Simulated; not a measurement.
## Electronic structure of Nd3Si in real space

```xyz
8
Lattice="4.7823 0.0000 0.0000 0.0000 4.7823 0.0000 0.0000 0.0000 9.5645" Properties=species:S:1:pos:R:3 pbc="T T T"
Nd    0.0000    2.3911    2.3911
Nd    2.3911    2.3911    0.0000
Nd    2.3911    0.0000    2.3911
Si    0.0000    0.0000    0.0000
Nd    0.0000    2.3911    7.1734
Nd    2.3911    2.3911    4.7823
Nd    2.3911    0.0000    7.1734
Si    0.0000    0.0000    4.7823
```

Space group Pm-3m; started from the antiAuCu3 prototype, which need not be the ambient phase; the SCF solution may not be the lowest one; Hubbard U of 6 eV on Nd f only; spin-polarised.

Method: DFT PBE+U, scalar-relativistic, plane waves, PAW.

In a PAW calculation such maps are meaningful between the atoms, not at the nuclei.

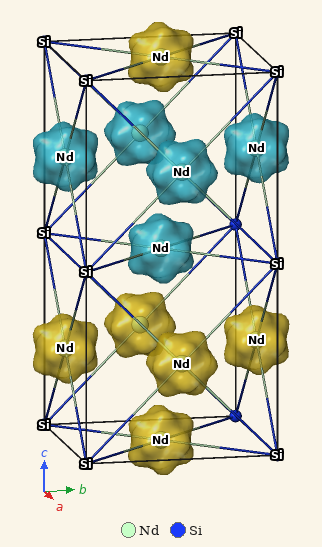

Figure 1. Isosurfaces of the magnetisation density (up minus down) at +0.3 (yellow) and −0.3 e/Å³ (cyan), seen slightly off an axis. Sticks mark near contacts.

**Describe the spin distribution.**

The spin density sits on Nd: +3.3 μB (×3) and −3.3 μB (×3) in one cell of 8 atoms: antiferromagnetic in this solution, which needn't be the ground state, with some nearest magnetic neighbours parallel and some opposed. The cell of the calculation (8 atoms) carries 0.0 μB of net spin moment.

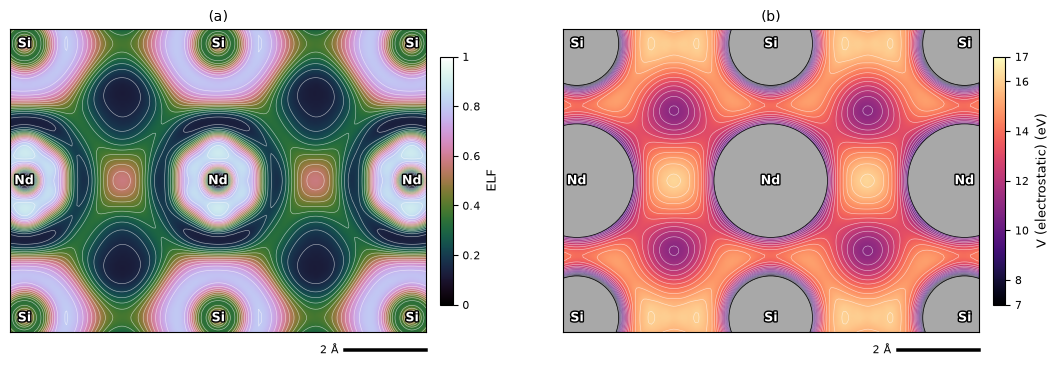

Figure 2. (a) electron localisation function; (b) electrostatic potential (local pseudopotential plus Hartree) felt by an electron on the (11̄0) plane of the cell of the magnetic structure. Grey discs cover the atomic cores in the potential map.

**What do the fields say about this system?**

- The section cuts through Nd and Si sites.
- Nd–Si (3.38 Å): the ELF peaks at about 0.80 in the valence shell of Si, 1.0 Å from its nucleus, and drops to about 0.15 between the two atoms.
- The features right at Nd lie inside the PAW spheres, where the map follows smoothed inner orbitals and isn't to be read closely.
- Outside the cores the potential energy rises away from the atoms and is highest about 2.4 Å from the nearest atoms; its zero is arbitrary.

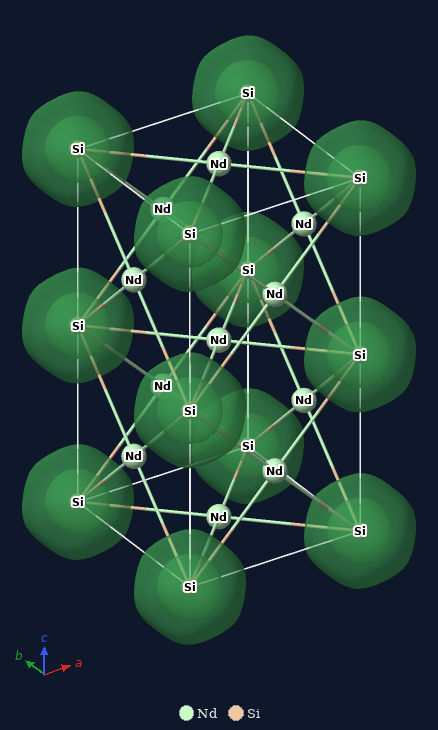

Figure 3. Isosurface of the electron localisation function at 0.7 (green), seen at an oblique angle. Only the valence region is drawn (cores and ρ < 0.01 e/Å³ removed). Sticks mark near contacts.

**Describe the localisation domains.**

At this value the surface marks out two regions wrapped around Si (the valence shell of each), counted in one cell of 8 atoms. Any copies at cell faces, edges or corners count once.

Run time: the PBE+U single point behind this (8 atoms in its input) took 4.9 min (wall time) on 2 threads of Arm Neoverse V1, with a peak memory of 1.5 GiB. Launch command: `dft run input.yaml --threads 2 --pin off --max-ram 2662MiB --backend cpu --events-out ev --progress --plain --runs-dir out`. The host was shared, so the time is rough. The program was a development build.
